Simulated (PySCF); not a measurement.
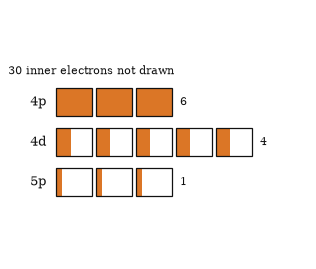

The outer shells of the nominal configuration: a box for each of the 2l + 1 orbitals, shaded by the share of the shell that is filled, with the electron count at the right.

Mo⁺: atomic calculation

Mo⁺, configuration 1s2 2s2 2p6 3s2 3p6 3d10 4s2 4p6 4d4 5p1, multiplicity 6. Computed at this level: unrestricted PBE, aug-cc-pVTZ-DK, spin-free X2C-1e, Gaussian nucleus (PySCF).

The input:
```python
from pyscf import gto, scf, dft, mp, cc
import basis_set_exchange as bse
mol = gto.M(atom="Mo 0 0 0", charge=1, spin=5, symmetry="D2h",
            basis=gto.basis.parse(bse.get_basis("aug-cc-pVTZ-DK", elements=["Mo"], fmt="nwchem")),
            nucmod="G")
mf = dft.UKS(mol, xc="PBE").sfx2c1e()
mf.irrep_nelec = {'Ag': (7, 6), 'B1g': (2, 1), 'B2g': (2, 1), 'B3g': (2, 1), 'B1u': (4, 3), 'B2u': (3, 3), 'B3u': (3, 3)}
mf.kernel()
```

The script is an equivalent of what the driver set up; the driver started from orbitals of its own, so the log can be shorter than this script's would be, and it computed the properties (radii, ⟨L²⟩, response) afterwards. It held the occupations shell by shell, which the script's counts by irreducible representation don't always enforce.

Hardware: 1 CPU thread, shared host.

The program's output (extracts):
```
damping factor = 0
level_shift factor = 0
DIIS = <class 'pyscf.scf.diis.CDIIS'>
diis_start_cycle = 1
diis_space = 10
diis_damp = 0
SCF conv_tol = 1e-09
SCF conv_tol_grad = None
number electrons alpha = 23  beta = 18
XC functionals = PBE
    J. P. Perdew, K. Burke, and M. Ernzerhof.,  Phys. Rev. Lett. 77, 3865 (1996)
    J. P. Perdew, K. Burke, and M. Ernzerhof.,  Phys. Rev. Lett. 78, 1396 (1997)
    J. P. Perdew, K. Burke, and M. Ernzerhof.,  Phys. Rev. Lett. 77, 3865 (1996)
    J. P. Perdew, K. Burke, and M. Ernzerhof.,  Phys. Rev. Lett. 78, 1396 (1997)
cycle= 1 E= -4047.38570944335  delta_E= -0.0117  |g|= 0.0473  |ddm|= 0.741
cycle= 2 E= -4047.38592490222  delta_E= -0.000215  |g|= 0.0136  |ddm|= 0.172
cycle= 3 E= -4047.38594096832  delta_E= -1.61e-05  |g|= 0.00213  |ddm|= 0.0337
cycle= 4 E= -4047.38594209646  delta_E= -1.13e-06  |g|= 0.00036  |ddm|= 0.00761
cycle= 5 E= -4047.38594215181  delta_E= -5.54e-08  |g|= 4.85e-05  |ddm|= 0.00359
cycle= 6 E= -4047.38594215293  delta_E= -1.12e-09  |g|= 3.16e-06  |ddm|= 0.000274
cycle= 7 E= -4047.38594215294  delta_E= -6.37e-12  |g|= 3.14e-07  |ddm|= 1.99e-05
converged SCF energy = -4047.38594215294  <S^2> = 8.7506673  2S+1 = 6.0002224
```

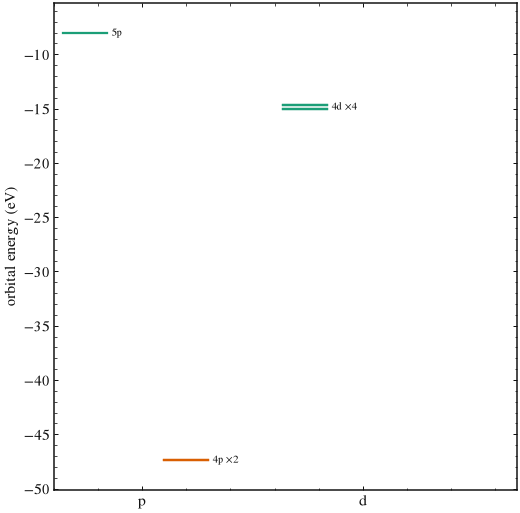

Orbital energies of the mean field, from the top down to −47.4 eV, by angular momentum, α spin at the left of each column and β at the right; ×n counts the orbitals under one label. Empty levels that the record names by l alone aren't drawn. The highest filled orbital is 5p α at −8.04 eV, the lowest empty one d α at −14.5 eV.

Key numbers:

- outcome: converged
- total energy: −4047.3859 hartree
- ⟨S²⟩: 8.751
- ⟨L²⟩: 8.01
- SCF iterations: 7
- CPU time: 3.5 s (integrals apart)

Notes:

The driver held the occupations shell by shell, and empty d and s levels lie below the filled 5p. This is not the ground configuration of the species. ⟨L²⟩ departs from that of the intended term, so the determinant mixes terms.
